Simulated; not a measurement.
## Single-point calculation, with input and output: Cd

The run: single-point calculation of Cd (2 atoms in the cell). Method and program: DFT r2SCAN, scalar-relativistic, plane waves, PAW, no spin polarisation.

Figures and captions count atoms from 1; the log counts them from 0 in places.

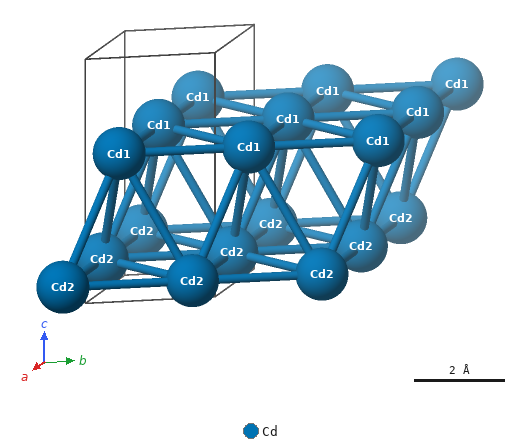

**Figure 1.** The input geometry (ball-and-stick view of the cell of the calculation, repeated 3 × 3 × 1, seen slightly off an axis; atoms are numbered from 1 in the order of the input). An atom can appear more than once, as a periodic image.

### Input file
```yaml
crystal:
  lattice:
    - [2.9799995955, 0.0, 0.0]
    - [-1.4899997978, 2.580755353, 0.0]
    - [0.0, 0.0, 5.6202792372]
  atoms:
    - { symbol: Cd, position: [0.3333333333, 0.6666666667, 0.75] }
    - { symbol: Cd, position: [0.6666666667, 0.3333333333, 0.25] }
basis:
  ecutwfc: 500
  ecutrho_ratio: 4
kpoints:
  mp_grid: { grid: [14, 14, 6] }
hamiltonian:
  xc: r2scan
scf:
  occupations: { method: gaussian, width: 0.05 }
output:
  forces: true
  stress: true
  eigenvalues: true
```

Hardware: 4 threads of Arm Neoverse V1, 24 GiB of memory available, shared host.

Command:
```bash
dft run input.yaml --threads 4 --pin off --max-ram 9216MiB --backend cpu --events-out ev --progress --plain --runs-dir out
```

### The program's output
```
Engine: dft, aarch64-unknown-linux-gnu
Pseudopotentials: kind: paw
Pseudopotential: Cd, paw, valence charge 20, recommended cutoff 500 eV (meta_gga), Cd.paw
Functional definition: r2SCAN
  parameter k0 = 0.174
  parameter k1 = 0.065
  parameter a1 = 4.9479
  exchange = r2scan_x(k0 = k0, k1 = k1, a1 = a1)
  correlation = r2scan_c
Crystal: 2 atoms, lattice volume = 43.224 Å³
Basis set: ecut = 500 eV, 1113 PW (Γ), exchange–correlation on 96×96×180 points (64 copies of the dense FFT grid, shifted against one another)
Bands: 24, of which v1, the nominal top of the filled ones, is band 20 counted from 1 (19 counted from 0)
Symmetry: 24 space group operations
Space group: P63/mmc (ITA 194), of the structure as read, at distance tolerance 3.5e-5 Å
k-points: 96 of 1176
Non-local potential: Cd, projectors of the file, l = 0: 3, l = 1: 2, l = 2: 2, l = 3: 1
PAW form: soft (Blöchl's): semilocal exchange-correlation on the pseudo side does not see the compensation charge
PAW frozen core: Cd, regenerated for the run's functional (the file was generated under x = pbe(κ = 0.804, μ = 0.2195149727645171), c = pbe(β = 0.06672455060314922))
PAW one-centre angular grid: Cd, 590 points (default); XC on 160 Gauss nodes
Initial density: superposition of atomic densities (neutral atoms: chi_scale 0, normalization atom), corrected by the library's trained network
Initial wavefunctions: pseudopotential atomic-orbital guess
Functional: x = r2scan, c = r2scan; τ floored in thin density (d = 2e-4 eV/Å³)
SCF iter   1: F=—  HF=-16536.329366 eV  |F-HF|=—  |Δ(HF+E_count)|=         —  Δρ=6.19e-3  dr2=8.65e-3  dr2_τ=1.32e-2  ethr=1.77e-3  ⟨swp⟩=5.8  Hψ=8895  notcnv=0
preconditioner: auto → Kerker (q_TF=auto, 2.693 Å⁻¹)  [metal: Δε(μ)=0.025 eV  Ē_g=14.040 eV  σ=0.050 eV  W_gap=0.28  n_scr=22 (ndim 8)  ℏωp=27.7 eV  f_vac=0.000  D(μ)=1.72/eV (n_scr^D=22)]
SCF iter   2: F=—  HF=-16536.336422 eV  |F-HF|=—  |Δ(HF+E_count)|=   7.06e-3  Δρ=3.73e-3  dr2=3.46e-3  dr2_τ=4.85e-4  ethr=2.16e-5  ⟨swp⟩=2.1  Hψ=3761  notcnv=0  defer=7
preconditioner: auto → Resta (q_TF=auto, 2.693 Å⁻¹)  ε∞=4.9  [insulator: Δε(μ)=0.119 eV  Ē_g=14.019 eV  σ=0.050 eV  W_gap=0.51  n_scr=22 (ndim 8)  ℏωp=27.7 eV  f_vac=0.000  D(μ)=1.77/eV (n_scr^D=22)  ε∞_Penn≈4.9]
SCF iter   3: F=—  HF=-16536.336601 eV  |F-HF|=—  |Δ(HF+E_count)|=   1.79e-4  Δρ=5.19e-4  dr2=1.03e-4  dr2_τ=8.30e-6  ethr=8.64e-6  ⟨swp⟩=2.0  Hψ=3808  notcnv=0  defer=7
SCF iter   4: F=—  HF=-16536.336703 eV  |F-HF|=—  |Δ(HF+E_count)|=   1.02e-4  Δρ=1.81e-4  dr2=2.23e-5  dr2_τ=3.03e-7  ethr=2.57e-7  ⟨swp⟩=2.4  Hψ=3659  notcnv=0  defer=7
SCF iter   5: F=—  HF=-16536.336708 eV  |F-HF|=—  |Δ(HF+E_count)|=   5.20e-6  Δρ=9.00e-5  dr2=5.13e-6  dr2_τ=3.83e-8  ethr=5.57e-8  ⟨swp⟩=2.1  Hψ=3363  notcnv=0  defer=7
SCF iter   6: F=—  HF=-16536.336713 eV  |F-HF|=—  |Δ(HF+E_count)|=   4.76e-6  Δρ=3.94e-5  dr2=6.88e-7  dr2_τ=1.23e-8  ethr=1.28e-8  ⟨swp⟩=2.0  Hψ=3368  notcnv=0  defer=7
SCF iter   7: F=-16536.336714 eV  HF=-16536.336714 eV  |F-HF|=5.11e-8  |Δ(HF+E_count)|=   7.02e-7  Δρ=8.28e-6  dr2=3.98e-8  dr2_τ=5.74e-10  ethr=2.50e-10  ⟨swp⟩=3.0  Hψ=8274  notcnv=0
the search or the solves at the SCF's close seem to have found levels that the self-consistency loop had missed (the run counts 1). By its estimate they hold under 1e-12 electrons; where the run keeps them, the occupations were computed again with them
SCF 1 converged in 7 iterations: F = -16536.336714 eV  dr2 = 3.98e-8
  greatest PAW one-centre occupation: 1.001 electrons in one spin orbital (limit 2), on the Cd atom at site 1 (counted from 0), in its partial waves of l = 0
```

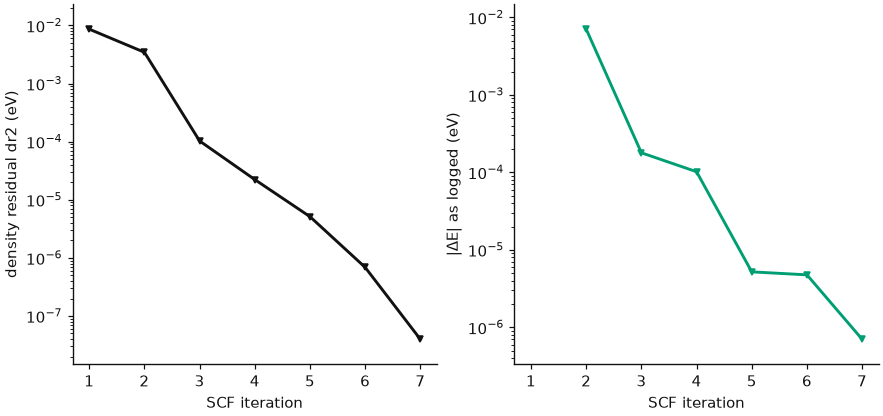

**Figure 2.** Convergence of the self-consistent field: density residual dr2 and size of the energy change against the SCF iteration. The residual falls at every step.

```
SCF converged after 7 iterations
Free energy (F): -16536.336714 eV
Harris-Foulkes:  -16536.336714 eV  (|F-HF|=5.11e-8)
Internal energy: -16536.334514 eV  (E = F + TS)
E sigma→0 (E₀):  -16536.335614 eV
Entropy (-TS):   -0.002200 eV (-1.100 meV/atom)
Fermi energy:    14.603637 eV
--- Per-component energies (eV) ---
  E_band       = -838.523351
  E_kinetic    = 1010.997661
  E_local      = -5886.745949  (includes V_loc(G=0)·N_el)
  E_nonlocal   = 65.461155
  E_hartree    = 2773.788027
  E_xc         = -337.960346
  E_vxc        = -494.344385  (∫ρ·V_xc dr)
  E_paw        = -8208.573367  (= ΣΔE_a)
  E_vpaw       = -1116.672279  (= ΣTr[D̂ρ^β])
  E_aug_tail   = 0.000011  (compensation charges beyond the density's cutoff)
  E_vtau       = 35.209564  (kinetic-family band-sum trace: ∫τ·v_τ [+ j·A + Jᵃ·Aᵃ] dr)
  E_ewald      = -5952.172165
  E_core_change = -1.129541  (= ΣΔE_core)
  E_smearing   = -0.002200  (= −TS)
  E_closure    = -0.000000  (closes the sum)
  Σ components = -16536.336714   (vs F -16536.336714, Δ=0.00e0)
--- Forces (eV/Å), atoms counted from 1 ---
  atom   1  Cd     0.00000000     0.00000000     0.00000000
  atom   2  Cd    -0.00000000    -0.00000000     0.00000000
  max |Σ_I F_I| component: 3.70e-17 eV/Å
--- Stress (GPa, compression-positive) ---
        0.074342      -0.000000       0.000000
       -0.000000       0.074342       0.000000
        0.000000       0.000000       1.484215
  P = ⅓ Tr σ = 0.5443 GPa (5.443 kbar)
--- Band table (eV; the first three rows and the last of 96) ---
  k-point 0: bands = ["-91.4697", "-91.4685", "-51.6215", "-51.6014", "-51.5691", "-51.5691", "-51.5669", "-51.5669", "4.2511", "4.5300", "4.9240", "4.9240", "4.9759", "4.9759", "5.4414", "5.4414", "5.4519", "5.6939", "5.6939", "11.4638", "11.5698", "25.3814", "28.9274", "30.0797"]
  k-point 1: bands = ["-91.4697", "-91.4686", "-51.6202", "-51.6027", "-51.5690", "-51.5690", "-51.5671", "-51.5671", "4.2696", "4.5112", "4.9225", "4.9225", "4.9685", "4.9685", "5.4633", "5.4633", "5.6257", "5.6810", "5.6810", "9.7057", "13.6084", "23.8567", "28.9328", "29.9106"]
  k-point 2: bands = ["-91.4694", "-91.4688", "-51.6165", "-51.6064", "-51.5686", "-51.5686", "-51.5675", "-51.5675", "4.3201", "4.4597", "4.9233", "4.9233", "4.9510", "4.9510", "5.5186", "5.5186", "5.6431", "5.6431", "6.1455", "8.1969", "15.9527", "21.2144", "28.9920", "29.5306"]
  k-point 95: bands = ["-91.4641", "-91.4641", "-51.6130", "-51.6130", "-51.6057", "-51.6057", "-51.6002", "-51.6002", "4.7129", "4.7129", "4.8877", "4.8877", "5.0817", "5.0817", "5.3152", "5.3152", "5.6762", "5.6762", "15.2309", "15.2309", "15.9883", "15.9883", "17.5558", "17.5558"]
```

### Summary

| quantity | value |
| --- | --- |
| outcome | converged |
| space group (tolerance 0.01 Å) | P6₃/mmc (194) |
| electrons treated | 40 |
| free energy | −16536.3367 eV |
| Fermi energy | 14.604 eV |
| gap on the k-point mesh | none (metallic) |
| pressure | 0.54 GPa |
| largest force (length of the vector) | under 0.001 eV/Å |
| wall time | 5.1 s (CPU time 16 s) |
| peak memory | 0.48 GiB |
